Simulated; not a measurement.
**The blue phosphorene monolayer under a gate**

How does the blue phosphorene monolayer take up charge from its gate?

Main program and level: unnamed code; plane-wave DFT, PBE-D3(BJ), built-in PAW.

## (1) Starting point

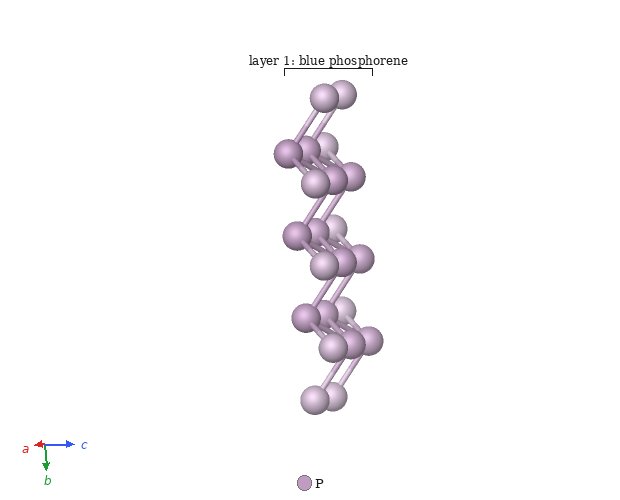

The cell as given, from the side, with the c axis across the page (phosphorus pink). 2×3×1 cells are drawn. Some periodic images of atoms are drawn too.

The cell holds 2 atoms: 2 P. Cell: a = 3.280 Å, b = 3.280 Å, c = 33.440 Å, α = 90.0°, β = 90.0°, γ = 120.0°. Vacuum lies along c.

## (2) Relaxing the slab

The starting cell is a guess, so the in-plane lattice and the atoms are relaxed first, with the slab cut off from its images along the normal.

Input file input.yaml:

```yaml
crystal:
  lattice:
    - [3.28, 0.0, 0.0]
    - [-1.64, 2.8405633244, 0.0]
    - [0.0, 0.0, 33.4399999991]
  atoms:
    - { symbol: P, position: [0.6666666667, 0.3333333333, 0.4814593302] }
    - { symbol: P, position: [0.3333333333, 0.6666666667, 0.5185406698] }
  periodic: [true, true, false]
kpoints:
  mp_grid: { grid: [12, 12, 1] }
hamiltonian:
  xc: pbe
  dispersion: d3bj
scf:
  occupations: { method: fermi_dirac, width: 0.05 }
  convergence: { dr2_threshold: 1.0e-09 }
relax:
  f_tol: 0.004
  max_steps: 90
  cell: {}
output:
  write_potential: true
  write_density: true
  volumetric_format: npy
```

Run with:

```sh
> dft run input.yaml --threads 4 --pin off --max-ram 8192MiB --backend cpu --events-out ev --progress --plain --runs-dir out
```

Numbers of over 12 decimals in the logs are rounded to 6 here.

What it wrote:

```text
Warning: relax.cell: scf.convergence.dr2_threshold = 1e-9 eV is looser than the 1.58305999271e-10 eV advised for a relaxation that steers and ends on the stress (1e-10 eV for each atom of the cell: 2, times the square of relax.cell.stress_2d_tol = 0.05 N/m over 11.2 Å (the atoms' height at the walk's start and 5 Å past either face), 4.448e-2 GPa, over a crystal's default 0.05). What an SCF threshold leaves in a stress goes as its square root, and in the free energy as the threshold itself, and one threshold admits the most on a small cell: [figures from the program's tests cut] Set scf.convergence.dr2_threshold to 1.58305999271e-10 eV or tighter. [rest of the remark cut]
Engine: dft, aarch64-unknown-linux-gnu
Pseudopotentials: kind: paw
Pseudopotential: P, paw, valence charge 5, recommended cutoff 420 eV (normal), P.paw
Functional definition: PBE
  parameter kappa = 0.804
  parameter beta = 0.066725
  exchange = pbe_x(kappa = kappa, mu = beta*pi^2/3)
  correlation = pbe_c(beta = beta)
Crystal: 2 atoms, lattice volume = 311.562 Å³
Basis set: ecut = 420 eV, 6231 PW (Γ), exchange–correlation on 48×48×450 points (8 copies of the dense FFT grid, shifted against one another)
Bands: 9, of which v1, the nominal top of the filled ones, is band 5 counted from 1 (4 counted from 0)
Symmetry: 12 space group operations
Space group: P-3m1 (ITA 164), of the structure as read, at distance tolerance 6.8e-5 Å
k-points: 19 of 144
Non-local potential: P, projectors of the file, l = 0: 2, l = 1: 2, l = 2: 2
PAW form: soft (Blöchl's): semilocal exchange-correlation on the pseudo side does not see the compensation charge
PAW one-centre angular grid: P, 110 points (default); XC on 64 Gauss nodes
Initial density: superposition of atomic densities (neutral atoms: chi_scale 0, normalization atom), corrected by the library's trained network
Initial wavefunctions: pseudopotential atomic-orbital guess
Functional: x = pbe(κ = 0.804, μ = 0.219515), c = pbe(β = 0.066725)
SCF iter   1: F=—  HF=-1511.745278 eV  |F-HF|=—  |Δ(HF+E_count)|=         —  Δρ=1.12e-3  dr2=4.33e-3  ethr=1.77e-3  ⟨swp⟩=12.6  Hψ=2429  notcnv=0
preconditioner: auto → none  [insulator: Δε(μ)=1.877 eV  Ē_g=10.017 eV  σ=0.050 eV  W_gap=1.00  n_scr=16 (ndim 8)  ℏωp=6.7 eV  f_vac=0.817  D(μ)=0.00/eV (n_scr^D=0)  ε∞_Penn≈1.4]
SCF iter   2: F=—  HF=-1511.744160 eV  |F-HF|=—  |Δ(HF+E_count)|=   1.12e-3  Δρ=4.20e-4  dr2=4.44e-4  ethr=4.33e-5  ⟨swp⟩=3.6  Hψ=559  notcnv=0
SCF iter   3: F=—  HF=-1511.744158 eV  |F-HF|=—  |Δ(HF+E_count)|=   2.72e-6  Δρ=8.81e-5  dr2=1.10e-5  ethr=4.44e-6  ⟨swp⟩=2.8  Hψ=350  notcnv=0
SCF iter   4: F=—  HF=-1511.744176 eV  |F-HF|=—  |Δ(HF+E_count)|=   1.81e-5  Δρ=1.57e-5  dr2=3.24e-7  ethr=1.10e-7  ⟨swp⟩=2.8  Hψ=328  notcnv=0
SCF iter   5: F=—  HF=-1511.744150 eV  |F-HF|=—  |Δ(HF+E_count)|=   2.55e-5  Δρ=1.83e-6  dr2=5.40e-9  ethr=3.24e-9  ⟨swp⟩=3.6  Hψ=353  notcnv=0
SCF iter   6: F=-1511.744150 eV  HF=-1511.744150 eV  |F-HF|=5.01e-10  |Δ(HF+E_count)|=   9.05e-9  Δρ=1.33e-7  dr2=3.08e-11  ethr=1.00e-11  ⟨swp⟩=12.3  Hψ=1255  notcnv=0
SCF 1 converged in 6 iterations: F = -1511.744150 eV  dr2 = 3.08e-11
  greatest PAW one-centre occupation: 0.818 electrons in one spin orbital (limit 2), on the P atom at site 1 (counted from 0), in its partial waves of l = 0
relax step   1: F+E_penalty+E_count = -1511.74415038 eV  Δ(F+E_penalty+E_count) = +0.000e0 eV  max|allowed force component| = 2.329e-3 eV/Å  Δτ_max = 0.0000 Å  P = -0.707 N/m  Ω = 311.562 Å³  fix = [c, alpha, beta]  reactions: c +0.000 N/m  (6 SCF iters, accepted)
Crystal: 2 atoms, lattice volume = 307.785 Å³
Basis set: ecut = 420 eV, 6147 PW (Γ), exchange–correlation on 48×48×450 points (8 copies of the dense FFT grid, shifted against one another)
Initial density: handed on by an earlier stage of this run
Initial wavefunctions: those handed on with the density
iter 1 solved again at ethr=1.17e-5 eV; its pass at ethr=3.10e-3 eV (dr2=1.17e-3 eV) is discarded
SCF iter   1: F=—  HF=-1511.747169 eV  |F-HF|=—  |Δ(HF+E_count)|=         —  Δρ=3.84e-4  dr2=1.07e-3  ethr=1.17e-5  ⟨swp⟩=3.5  Hψ=2044  notcnv=0
preconditioner: auto → none  [insulator: Δε(μ)=1.973 eV  Ē_g=10.048 eV  σ=0.050 eV  W_gap=1.00  n_scr=16 (ndim 8)  ℏωp=6.7 eV  f_vac=0.814  D(μ)=0.00/eV (n_scr^D=0)  ε∞_Penn≈1.4]
SCF iter   2: F=—  HF=-1511.746747 eV  |F-HF|=—  |Δ(HF+E_count)|=   4.22e-4  Δρ=1.04e-4  dr2=2.13e-5  ethr=1.07e-5  ⟨swp⟩=2.0  Hψ=241  notcnv=0
SCF iter   3: F=—  HF=-1511.746743 eV  |F-HF|=—  |Δ(HF+E_count)|=   4.44e-6  Δρ=4.67e-5  dr2=3.75e-6  ethr=2.13e-7  ⟨swp⟩=3.0  Hψ=321  notcnv=0
SCF iter   4: F=—  HF=-1511.746743 eV  |F-HF|=—  |Δ(HF+E_count)|=   7.53e-7  Δρ=6.03e-6  dr2=1.03e-7  ethr=3.75e-8  ⟨swp⟩=2.8  Hψ=294  notcnv=0
SCF iter   5: F=—  HF=-1511.746717 eV  |F-HF|=—  |Δ(HF+E_count)|=   2.67e-5  Δρ=9.67e-7  dr2=5.47e-9  ethr=1.03e-9  ⟨swp⟩=3.5  Hψ=351  notcnv=0
SCF iter   6: F=-1511.746717 eV  HF=-1511.746717 eV  |F-HF|=4.21e-11  |Δ(HF+E_count)|=   1.93e-9  Δρ=1.80e-7  dr2=1.06e-10  ethr=1.00e-11  ⟨swp⟩=11.5  Hψ=1179  notcnv=0
SCF 2 converged in 6 iterations: F = -1511.746717 eV  dr2 = 1.06e-10
relax step   2: F+E_penalty+E_count = -1511.74671675 eV  Δ(F+E_penalty+E_count) = -2.566e-3 eV  max|allowed force component| = 1.456e-1 eV/Å  Δτ_max = 0.0065 Å  P = -0.272 N/m  Ω = 307.785 Å³  energy of the carried Pulay correction = +6.231e-5 eV  fix = [c, alpha, beta]  reactions: c -0.000 N/m  (6 SCF iters, accepted)
Crystal: 2 atoms, lattice volume = 304.147 Å³
Basis set: ecut = 420 eV, 6039 PW (Γ), exchange–correlation on 48×48×450 points (8 copies of the dense FFT grid, shifted against one another)
iter 1 solved again at ethr=7.34e-6 eV; its pass at ethr=3.10e-3 eV (dr2=7.34e-4 eV) is discarded
SCF iter   1: F=—  HF=-1511.744868 eV  |F-HF|=—  |Δ(HF+E_count)|=         —  Δρ=5.07e-4  dr2=7.46e-4  ethr=7.34e-6  ⟨swp⟩=4.2  Hψ=2162  notcnv=0
preconditioner: auto → none  [insulator: Δε(μ)=1.958 eV  Ē_g=10.161 eV  σ=0.050 eV  W_gap=1.00  n_scr=16 (ndim 8)  ℏωp=6.7 eV  f_vac=0.814  D(μ)=0.00/eV (n_scr^D=0)  ε∞_Penn≈1.4]
SCF iter   2: F=—  HF=-1511.744669 eV  |F-HF|=—  |Δ(HF+E_count)|=   1.99e-4  Δρ=2.05e-4  dr2=1.00e-4  ethr=7.34e-6  ⟨swp⟩=2.0  Hψ=250  notcnv=0
SCF iter   3: F=—  HF=-1511.744654 eV  |F-HF|=—  |Δ(HF+E_count)|=   1.53e-5  Δρ=2.79e-5  dr2=1.24e-6  ethr=1.00e-6  ⟨swp⟩=2.6  Hψ=292  notcnv=0
SCF iter   4: F=—  HF=-1511.744630 eV  |F-HF|=—  |Δ(HF+E_count)|=   2.40e-5  Δρ=4.28e-6  dr2=9.00e-8  ethr=1.24e-8  ⟨swp⟩=3.3  Hψ=345  notcnv=0
SCF iter   5: F=—  HF=-1511.744630 eV  |F-HF|=—  |Δ(HF+E_count)|=   1.72e-8  Δρ=1.21e-6  dr2=3.05e-9  ethr=9.00e-10  ⟨swp⟩=2.9  Hψ=299  notcnv=0
SCF iter   6: F=-1511.744630 eV  HF=-1511.744630 eV  |F-HF|=9.19e-11  |Δ(HF+E_count)|=  6.81e-10  Δρ=2.29e-7  dr2=7.65e-11  ethr=1.00e-11  ⟨swp⟩=11.7  Hψ=1187  notcnv=0
SCF 3 converged in 6 iterations: F = -1511.744630 eV  dr2 = 7.65e-11
relax step   3: F+E_penalty+E_count = -1511.74462957 eV  Δ(F+E_penalty+E_count) = +2.087e-3 eV  max|allowed force component| = 2.754e-1 eV/Å  Δτ_max = 0.0104 Å  P = +0.533 N/m  Ω = 304.147 Å³  energy of the carried Pulay correction = +1.230e-4 eV  fix = [c, alpha, beta]  (6 SCF iters, rejected (line search))
[...]
relax step   4: F+E_penalty+E_count = -1511.74759803 eV  Δ(F+E_penalty+E_count) = -8.813e-4 eV  max|allowed force component| = 2.732e-3 eV/Å  Δτ_max = 0.0036 Å  P = -0.008 N/m  Ω = 306.563 Å³  energy of the carried Pulay correction = +8.263e-5 eV  fix = [c, alpha, beta]  reactions: c -0.000 N/m  (6 SCF iters, accepted)
Initial wavefunctions: pseudopotential atomic-orbital guess (no wavefunctions were taken with the density)
iter 1 solved again at ethr=2.84e-6 eV; its pass at ethr=3.10e-3 eV (dr2=2.84e-4 eV) is discarded
SCF iter   1: F=—  HF=-1511.747553 eV  |F-HF|=—  |Δ(HF+E_count)|=         —  Δρ=4.21e-6  dr2=5.65e-9  ethr=2.84e-6  ⟨swp⟩=4.6  Hψ=3106  notcnv=0
eigensolver tolerance schedule: the retry pair's looser diagonalisation over-reported the residual by 50344.46 of it (diagonalisation noise at an unbounded share of the residual, at the tolerance the schedule requests for it); recorded, not acted on — ethr = c·dr2/N_el stays at c = 1.0e-1
preconditioner: auto → none  [insulator: Δε(μ)=1.980 eV  Ē_g=10.079 eV  σ=0.050 eV  W_gap=1.00  n_scr=16 (ndim 8)  ℏωp=6.7 eV  f_vac=0.814  D(μ)=0.00/eV (n_scr^D=0)  ε∞_Penn≈1.4]
SCF iter   2: F=—  HF=-1511.747527 eV  |F-HF|=—  |Δ(HF+E_count)|=   2.55e-5  Δρ=2.21e-6  dr2=1.74e-9  ethr=5.65e-11  ⟨swp⟩=6.1  Hψ=608  notcnv=0
SCF iter   3: F=-1511.747527 eV  HF=-1511.747527 eV  |F-HF|=2.39e-9  |Δ(HF+E_count)|=   1.15e-8  Δρ=9.16e-7  dr2=2.84e-10  ethr=1.00e-11  ⟨swp⟩=16.1  Hψ=1628  notcnv=0
SCF 5 converged in 3 iterations: F = -1511.747527 eV  dr2 = 2.84e-10
relax step   5: F+E_penalty+E_count = -1511.74752747 eV  Δ(F+E_penalty+E_count) = +7.056e-5 eV  max|allowed force component| = 2.686e-3 eV/Å  Δτ_max = 0.0000 Å  P = -0.011 N/m  Ω = 306.563 Å³  fix = [c, alpha, beta]  reactions: c -0.000 N/m  stress off target by 1.06e-2 N/m on what of the cell is left free  SCF on the basis re-selected at this cell (its energy is not comparable with the rows above)  (3 SCF iters)
basis re-selected at this cell: Δ(F+E_penalty+E_count) = +7.056e-5 eV, ΔP = -0.002 N/m vs the last step (what re-selecting the basis moved, of the pressure what is left beyond the Pulay correction that the steps carried, after the strain that the cell walked since its last selection, with what the two solves' SCF thresholds leave and, on support functions, any second-order correction that the steps lacked; it is no m [...]
WARN: The output density's exchange-correlation potential varies sharply where the density is thin. Do not read a vacuum level from v_tot or v_xc, or from such a field of the output density. On a cell that repeats whose density bears no net charge and no dipole along the vacuum's axis use v_es (v_loc + v_h of the components); under efield.dipole_correction with no amplitude use v_es + v_field, which holds any externa [...]
SCF converged after 3 iterations
Free energy (F): -1511.747527 eV
Harris-Foulkes:  -1511.747527 eV  (|F-HF|=2.39e-9)
Internal energy: -1511.747527 eV  (E = F + TS)
E sigma→0 (E₀):  -1511.747527 eV
Fermi energy:    -5.183369 eV
--- Per-component energies (eV) ---
  E_band       = -113.859628
  E_kinetic    = 139.160972
  E_local      = -7396.744453  (includes V_loc(G=0)·N_el)
  E_nonlocal   = 68.018352
  E_hartree    = 3605.505519
  E_xc         = -122.036770
  E_vxc        = -120.221589  (∫ρ·V_xc dr)
  E_paw        = -1138.685960  (= ΣΔE_a)
  E_vpaw       = -15.083920  (= ΣTr[D̂ρ^β])
  E_aug_tail   = 0.000007  (compensation charges beyond the density's cutoff)
  E_ewald      = 3333.462341
  E_disp       = -0.427535  (pairwise vdW)
  E_smearing   = -0.000000  (= −TS)
  E_closure    = -0.000000  (closes the sum)
  Σ components = -1511.747527   (vs F -1511.747527, Δ=0.00e0)
--- Forces (eV/Å), atoms counted from 1 ---
  atom   1  P      0.00000000     0.00000000     0.00268616
  atom   2  P      0.00000000    -0.00000000    -0.00268616
  max |Σ_I F_I| component: 0.00e0 eV/Å
--- 2D stress c σ (N/m, compression-positive) ---
       -0.010635       0.000000       0.000000
        0.000000      -0.010635       0.000000
        0.000000       0.000000      -0.000000
  P = ½ c Tr σ = -0.0106 N/m
--- Band table (eV; the first three rows and the last of 19) ---
  k-point 0: bands = ["-20.3977", "-12.6358", "-6.6414", "-6.1979", "-6.1979", "-2.1705", "-2.1688", "-2.1688", "-0.8365"]
  k-point 1: bands = ["-20.2838", "-12.5559", "-7.0988", "-6.5722", "-6.4548", "-2.4777", "-1.8430 (-1.8430°)", "-1.3274", "-0.6835"]
  k-point 2: bands = ["-19.9440", "-12.3581", "-8.7293", "-7.0066", "-6.3939", "-3.1673", "-1.1942 (-1.1942°)", "-0.4605", "-0.2418"]
  k-point 18: bands = ["-15.8188", "-15.8188", "-11.5770", "-7.9030", "-7.9030", "-4.0386", "-0.6151", "-0.6151", "2.1625"]
  ° read free of the cell's end (the report's vacuum.weakly_bound_levels)
--- Relaxed structure (4 steps of the walk, 3 accepted, 1 SCFs on fresh bases) ---
  F+E_penalty+E_count = -1511.74752747 eV   max|allowed force component| = 2.686e-3 eV/Å   (the final SCF, on the basis selected at the relaxed cell)
  cell:  # Å, volume = 306.5628 Å³
    - [3.253578, 0, 0]
    - [-1.626789, 2.817681, 0]
    - [0, 0, 33.4399999991]
  atoms:
    - { symbol: P, position: [0.666667, 0.333333, 0.481372] }
    - { symbol: P, position: [0.333333, 0.666667, 0.518628] }
```

The job ended after 4.9 s (4 threads of Arm Neoverse V1, shared host; peak memory 0.54 GiB).

Step by step:

```
step  energy less that of the first step (eV)  largest force component (eV/Å)  volume (Å³)
   1                                   0.0000                          0.0023       311.56
   2                                  -0.0026                          0.1456       307.78
   3                                  -0.0005                          0.2754       304.15
   4                                  -0.0034                          0.0027       306.56
  5*                                  -0.0034                          0.0027       306.56
```

Relaxation steps marked * repeat the geometry before them on a plane-wave basis chosen anew for their cell, so energy and pressure can jump there. Relaxation step 3 was tried and not accepted.

The run keeps the 12 symmetry operations that it works with, so distortions that break them were not tested.

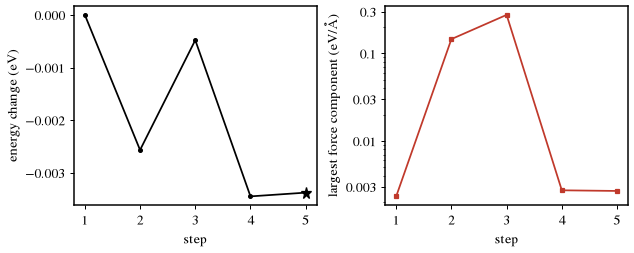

Energy and largest force along the relaxation. Stars mark steps on a basis chosen anew.

```
cell as run  before  after  change
      a (Å)   3.280  3.254  -0.8 %
      b (Å)   3.280  3.254  -0.8 %
```

The relaxed structure:

```xyz
2
Lattice="3.2536 0.0000 0.0000 -1.6268 2.8177 0.0000 0.0000 0.0000 33.4400" Properties=species:S:1:pos:R:3
P     1.6268    0.9392   16.0971
P     0.0000    1.8785   17.3429
```

This step gave:

```
gap on the k-mesh : 1.980 eV
```

The lattice constant a goes from 3.280 to 3.254 Å.

[end of part 1 of 4]

[Logs are printed without paths, hosts, clocks, repeated set-up lines and the standing remarks that a program may print on its own settings, such as how far it seeks lower states.]

[Hosts, paths, dates, database ids (printed as entryN), source tags and the programs' standing remarks are cut or masked in the printed files.]

[Maps of the electrostatic potential energy from the program leave out the sawtooth potential of an applied field or a dipole correction, so their vacuum need not be flat; planar profiles and work functions include it.]
